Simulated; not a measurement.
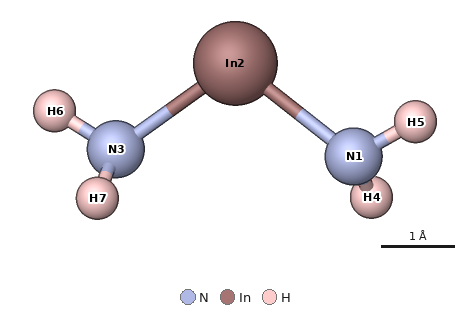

Fig. 1: The structure (ball-and-stick view, seen at a tilt; atoms are numbered from 1 in the order of the input). Sticks mark near contacts. Bond lengths as drawn: H–N 1.02 to 1.03 Å and In–N 2.12 Å.

**Single-point calculation of InN2H4**

System: InN2H4, multiplicity 2.
Method: HF/def2-TZVP, UHF, core potentials def2-TZVP.

The geometry was optimised with B3LYP/def2-SVP.

Input file:
```yaml
crystal:
  periodic: [false, false, false]
  atoms:
    - symbol: "N"
      position_ang: [-1.038838, 0.777413, -1.236167]
    - symbol: In
      position_ang: [0.241726, 0.550397, 0.443837]
    - symbol: "N"
      position_ang: [0.716862, -1.510588, 0.644777]
    - symbol: H
      position_ang: [-1.899040, 0.228199, -1.138437]
    - symbol: H
      position_ang: [-1.335338, 1.740697, -1.411781]
    - symbol: H
      position_ang: [1.342852, -1.723650, 1.425424]
    - symbol: H
      position_ang: [1.172878, -1.881668, -0.195153]
basis:
  gaussian:
    orbitals: def2-TZVP
magnetization:
  spin_polarized: true
  initial_magnetization: 1
hamiltonian:
  xc: hf
```

Run as:
```bash
dft run job.yaml --threads 1 --pin off --max-ram 3480MiB --events-out events.jsonl --progress --plain --runs-dir runs
```

Log:
```
Functional definition: HF
  name "HF"
  exchange = exact_x
  correlation = 0
1084 factors; their error is unknown
mean field evaluation 1: about -8169.6967 eV, gradient 3.7e1 eV
mean field evaluation 2: about -8172.6708 eV, gradient 2.8e1 eV
mean field evaluation 4: about -8175.9489 eV, gradient 9.0e-1 eV
mean field evaluation 8: about -8175.9710 eV, gradient 7.1e-2 eV
mean field evaluation 16: about -8171.5946 eV, gradient 1.7e1 eV
mean field -8176.19438080 eV, -300.4696014707 hartree, gradient 1.4e-5 eV, S^2 0.780069; 0 other end points of the search recorded, 0 dependent functions left out
reference -8176.19438080 eV, -300.4696014707 hartree; 20, 19 occupied and 116, 117 virtual orbitals, 1084 factors
Total energy: -8176.19438080 eV, -300.4696014707 hartree
```

Summary:

```json
{"quantity": "outcome", "value": "converged"}
{"quantity": "total energy", "value": "−300.469601 hartree"}
{"quantity": "basis functions", "value": "136"}
{"quantity": "⟨S²⟩", "value": "0.780"}
{"quantity": "SCF solution under orbital rotations", "value": "stable"}
{"quantity": "hardware", "value": "1 thread of Arm Neoverse V2, 24 GiB of memory available, shared host"}
{"quantity": "wall time", "value": "2.2 s"}
{"quantity": "peak memory", "value": "0.27 GiB"}
```
